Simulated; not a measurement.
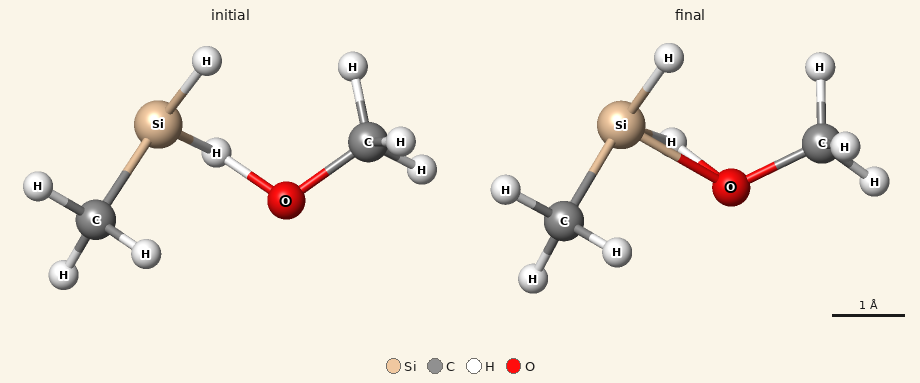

The structure of C2H8OSi (coarse preliminary run) before (left) and after (right) a saddle-point search, at one scale.

Style: ball-and-stick. Shown at a tilt.

The reaction that was planned forms Si1–H3, Si1–O4 and breaks H3–O4 (atoms numbered from 1 in input order).

Computed with an electronic-structure code, RKS PBE0-D4/def2-SVP.

Input
```yaml
crystal:
  periodic: [false, false, false]
  atoms:
    - {symbol: Si, position_ang: [1.016877, -0.385144, 0.382794]}
    - {symbol: C, position_ang: [1.750807, 1.339565, 0.246172]}
    - {symbol: H, position_ang: [0.299059, -1.030285, -0.845184]}
    - {symbol: O, position_ang: [-0.736848, -0.271733, -0.954506]}
    - {symbol: C, position_ang: [-1.847128, -0.941383, -0.418967]}
    - {symbol: H, position_ang: [0.291164, -0.399814, 1.706144]}
    - {symbol: H, position_ang: [2.521364, 1.467935, 1.025467]}
    - {symbol: H, position_ang: [2.222772, 1.504436, -0.732651]}
    - {symbol: H, position_ang: [0.976988, 2.105745, 0.410684]}
    - {symbol: H, position_ang: [-1.570033, -1.878925, 0.103026]}
    - {symbol: H, position_ang: [-2.379177, -0.301578, 0.307566]}
    - {symbol: H, position_ang: [-2.545846, -1.208818, -1.230645]}
basis:
  gaussian: {orbitals: def2-SVP}
hamiltonian: {xc: pbe0, dispersion: d4}
saddle:
  f_tol: 0.04
  max_steps: 70
  order_check: false
  mode_guess:
    - [-1.2537, -0.3617, -1.3918]
    - [0.0000, 0.0000, 0.0000]
    - [1.2635, -0.1756, 0.8711]
    - [-0.0098, 0.5373, 0.5207]
    - [0.0000, 0.0000, 0.0000]
    - [0.0000, 0.0000, 0.0000]
    - [0.0000, 0.0000, 0.0000]
    - [0.0000, 0.0000, 0.0000]
    - [0.0000, 0.0000, 0.0000]
    - [0.0000, 0.0000, 0.0000]
    - [0.0000, 0.0000, 0.0000]
    - [0.0000, 0.0000, 0.0000]
```

**Summarise the run.**

The search converged after 12 steps with a largest force component of 0.0017 eV/Å and a curvature of −15.11 eV/Å² along the mode that it followed. The largest moves after the best rigid fit, 0.28 Å, are those of H3 and O4. By element the largest moves are H 0.28 Å, O 0.28 Å, C 0.11 Å, Si 0.07 Å. Among the contacts that change: Si1–O4 2.208 → 1.912 Å, Si1–C5 3.026 → 2.873 Å, Si1–H3 1.562 → 1.640 Å, H3–O4 1.289 → 1.261 Å. Among the angles between lasting bonds that change: C2–Si1–H3 120.1° → 125.3°.

Timing: the run behind this (12 atoms in its input) needed 41 s of wall time on 4 threads (processor not recorded). The program was a development build.
